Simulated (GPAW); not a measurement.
# Eigenchannels: one Pb atom in a Mo chain

The transmission of one Pb atom in a Mo chain is taken apart here into eigenchannels, independent ways through the junction (PBE in GPAW). They are numbered by size at each energy, so that one number can stand for different waves at different energies. The atoms stand where they were built, without relaxation. Spin–orbit coupling is left out, which changes the bands of Pb strongly. Both spins are treated alike.

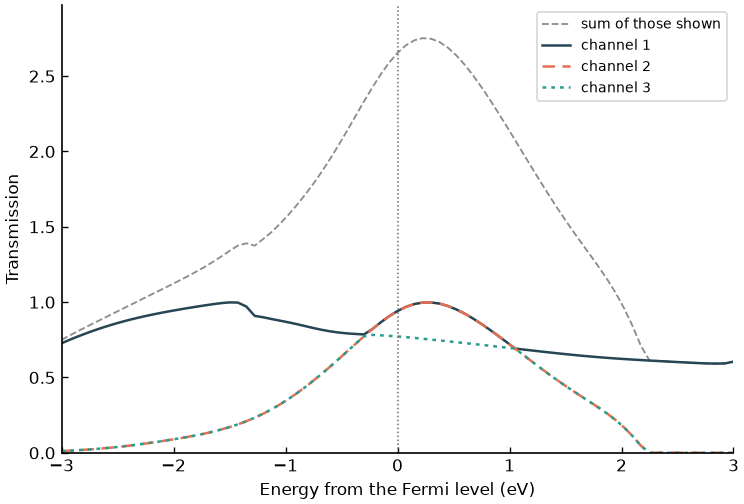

At the Fermi level channel 1, channel 2 and channel 3 pass 0.94, 0.94 and 0.77 of an electron wave for each spin. In this window channel 2 passes more than a tenth only between −1.88 and 2.10 eV. The leads are straight, evenly spaced chains, which a free chain of such atoms needn't be.

Values given without a source come from calculations.

Cost of the run (GPAW, transmission, PBE, LCAO, Mo14Pb, 15 atoms, k-mesh 1×1×3, basis szp(dzp), transverse mesh 1×1): 4.5 min of wall time on 1 thread of AMD EPYC 7R43 (Zen 3), shared host.
